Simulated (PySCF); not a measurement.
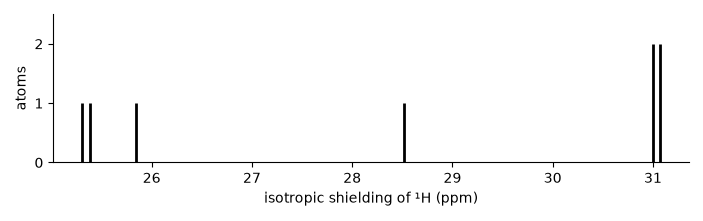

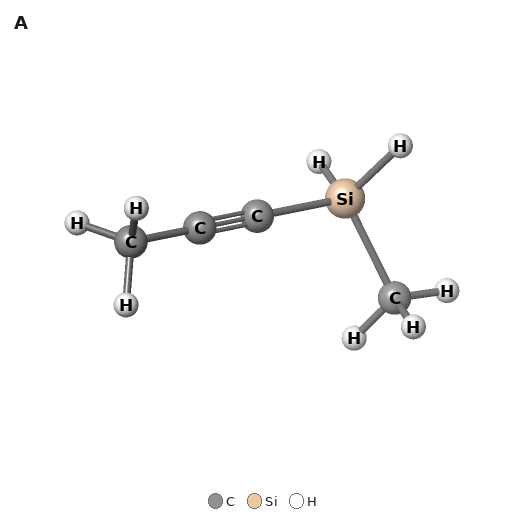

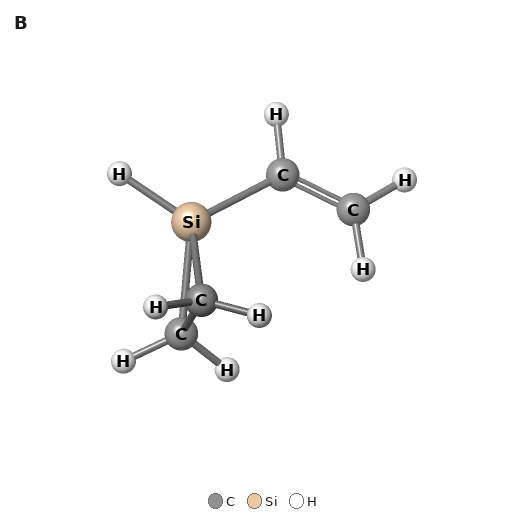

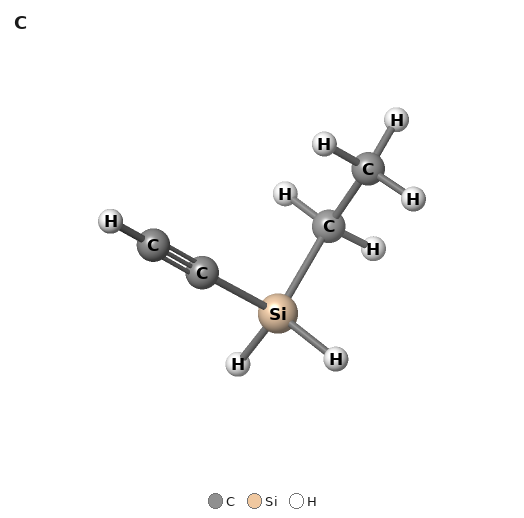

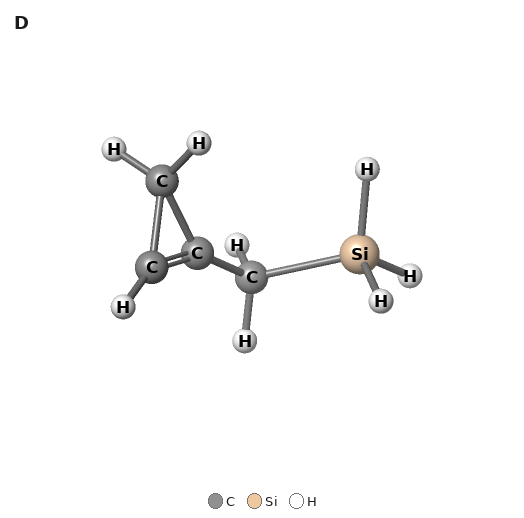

The sticks are computed shieldings of one of the molecules, for one fixed geometry (GFN2-xTB) with near-equal lines merged to their mean. Low shielding means a high chemical shift. Method: GIAO PBE0/pcSseg-1 NMR shielding, non-relativistic, gas phase (PySCF 2.14.0).

Which molecule gives this pattern?

Answer. B, `C=C[SiH]1CC1`. Its 8 H atoms give lines at 25.31, 25.39, 25.85, 28.52, 31.00 (2 atoms), 31.07 (2 atoms) ppm.

The geometry is semi-empirical. Around Si such bond lengths and angles can be off by a tenth of an ångström or more and by several degrees, and values that hang on the shape move with them.

Timing: 4 timed runs behind this (PBE0/pcSseg-1 NMR shielding; inputs of 13 atoms) took 10 to 15 s of wall time each, on one thread of Arm Neoverse V2. The hosts were shared with other jobs, which can slow a run.
